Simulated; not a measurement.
Run report: C$_{2}$H$_{4}$OS, frequency calculation

System: C$_{2}$H$_{4}$OS, SMILES CC(=O)S.
Method: MP2/6-31G*, RHF.

The geometry was optimised with MP2/6-31G*. Figures and captions count atoms from 1; the log counts them from 0 in places.

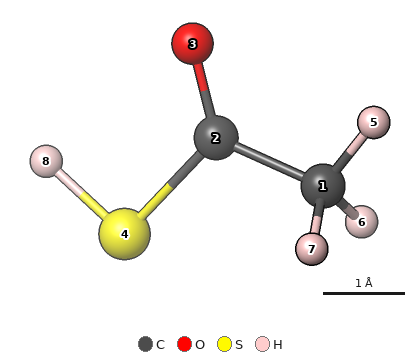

Fig. 1: The structure as given in the input (ball-and-stick view, seen at a tilt; atoms are numbered from 1 in the order of the input).

## The input
```yaml
crystal:
  periodic: [false, false, false]
  atoms:
    - symbol: C
      position_ang: [0.002196, 1.063458, -0.014032]
    - symbol: C
      position_ang: [0.296201, -0.411227, -0.136884]
    - symbol: O
      position_ang: [1.312857, -0.871738, -0.624466]
    - symbol: S
      position_ang: [-1.020104, -1.453797, 0.513972]
    - symbol: H
      position_ang: [0.850127, 1.618559, -0.415823]
    - symbol: H
      position_ang: [-0.157258, 1.332418, 1.033674]
    - symbol: H
      position_ang: [-0.904765, 1.315024, -0.570626]
    - symbol: H
      position_ang: [-0.379264, -2.592716, 0.214187]
basis:
  gaussian:
    orbitals: "6-31G*"
correlation:
  method: mp2
phonons:
  temperatures: {t_min: 298.15, t_max: 298.15, t_step: 1}
```

Run on 1 thread of Arm Neoverse V1, 24 GiB of memory available, shared host.

Command:
```bash
dft run in.yaml --threads 1 --pin off --max-ram 3480MiB --events-out events.jsonl --progress --plain --runs-dir runs
```

## Output
```
Functional definition: HF
  name "HF"
  exchange = exact_x
  correlation = 0
these checks for a lower state are left out or cut short: cluster_reference
778 factors; integrals over basis functions are off by at most 3.9e-4 eV
mean field evaluation 1: about -14974.6166 eV, gradient 3.8e1 eV
mean field evaluation 2: about -14974.6912 eV, gradient 3.8e1 eV
mean field evaluation 4: about -14978.0367 eV, gradient 4.0e0 eV
mean field evaluation 8: about -14978.1243 eV, gradient 2.1e-1 eV
mean field -14978.12466007 eV, -550.4359287199 hartree, gradient 7.6e-6 eV, S^2 0.000000; 0 other end points of the search recorded, 0 dependent functions left out
8 core orbitals not correlated: weight in the atoms' cores, before any rotation towards them, 1.000 or more for the frozen orbitals, at most 0.000 for the correlated occupied ones
reference -14978.12466007 eV, -550.4359287199 hartree; 12, 12 occupied and 52, 52 virtual orbitals, 778 factors
second order -15.17900035 eV of doubles, -0.00000000 eV of singles
the calculation of the forces begins
these checks for a lower state are left out or cut short: starts, cluster_reference, orbital_swaps, neighbouring_geometries, increment
778 factors; integrals over basis functions are off by at most 3.9e-4 eV
mean field evaluation 16: about -14978.0278 eV, gradient 3.9e-1 eV
mean field -14978.12487592 eV, -550.4359366523 hartree, gradient 3.1e-6 eV, S^2 0.000000; 0 other end points of the search recorded, 0 dependent functions left out
[... from here on the field's lines of each further geometry are left out, up to the last ...]
8 core orbitals not correlated: weight in the atoms' cores, before any rotation towards them, 1.000 or more for the frozen orbitals, at most 0.000 for the correlated occupied ones
reference -14978.12508540 eV, -550.4359443505 hartree; 12, 12 occupied and 52, 52 virtual orbitals, 778 factors
second order -15.17856820 eV of doubles, -0.00000000 eV of singles
the calculation of the forces begins
these checks for a lower state are left out or cut short: starts, cluster_reference, orbital_swaps, neighbouring_geometries, increment
778 factors; integrals over basis functions are off by at most 3.9e-4 eV
mean field -14978.12421853 eV, -550.4359124937 hartree, gradient 1.4e-6 eV, S^2 0.000000; 0 other end points of the search recorded, 0 dependent functions left out
8 core orbitals not correlated: weight in the atoms' cores, before any rotation towards them, 1.000 or more for the frozen orbitals, at most 0.000 for the correlated occupied ones
reference -14978.12421853 eV, -550.4359124937 hartree; 12, 12 occupied and 52, 52 virtual orbitals, 778 factors
second order -15.17943538 eV of doubles, -0.00000000 eV of singles
the calculation of the forces begins
Total energy: -14993.30366042 eV, -550.9937466942 hartree
Atom 0 at     0.002196     1.063458    -0.014032 Å, force    -0.000046     0.000360    -0.000030 eV/Å
Atom 1 at     0.296201    -0.411227    -0.136884 Å, force     0.000512    -0.001366    -0.000186 eV/Å
Atom 2 at     1.312857    -0.871738    -0.624466 Å, force    -0.001604     0.000879     0.000734 eV/Å
Atom 3 at    -1.020104    -1.453797     0.513972 Å, force     0.000878     0.000991    -0.000478 eV/Å
Atom 4 at     0.850127     1.618559    -0.415823 Å, force    -0.000226    -0.000453     0.000127 eV/Å
Atom 5 at    -0.157258     1.332418     1.033674 Å, force    -0.000003    -0.000019    -0.000417 eV/Å
Atom 6 at    -0.904765     1.315024    -0.570626 Å, force     0.000347    -0.000160     0.000320 eV/Å
Atom 7 at    -0.379264    -2.592716     0.214187 Å, force     0.000141    -0.000232    -0.000071 eV/Å
Dipole moment:    -0.197578     0.215690     0.091795 e Å
Vibrations: 14.81 331.27 366.48 462.89 523.50 644.00 870.65 1039.34 1070.69 1191.31 1444.33 1529.82 1532.69 1789.99 2796.34 3117.79 3206.08 3240.05 cm⁻¹, zero-point energy 1.560466 eV
Checks for a lower state left out: cluster_reference
```

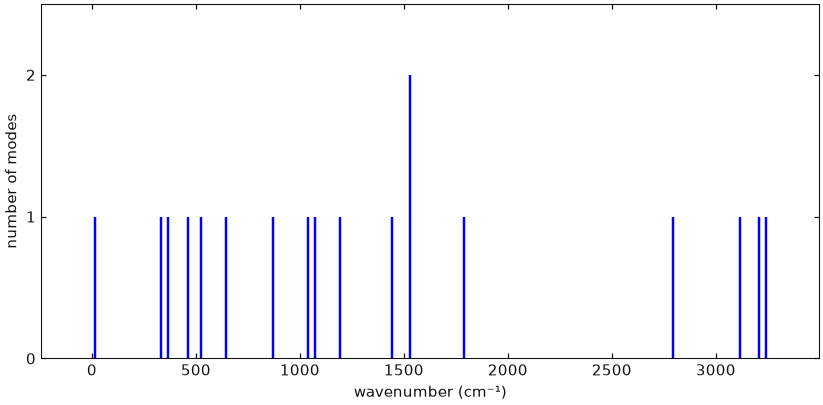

Fig. 2: Harmonic vibrational wavenumbers from the force constants; neighbouring modes closer than 15 cm⁻¹ are counted in one stick. 18 modes from 15 to 3240 cm⁻¹, none imaginary.

## Key numbers

| quantity | value |
| --- | --- |
| outcome | converged |
| total energy | −550.993747 hartree |
| SCF energy | −550.435929 hartree |
| MP2 energy | −550.993747 hartree |
| correlation energy | −0.557818 hartree |
| basis functions | 72 |
| largest force | 0.002 eV/Å |
| SCF solution under orbital rotations | stable |
| zero-point energy | 0.057346 hartree |
| wavenumbers, lowest and highest | 15 and 3240 cm⁻¹ |
| wall time | 96 s |
| peak memory | 0.14 GiB |
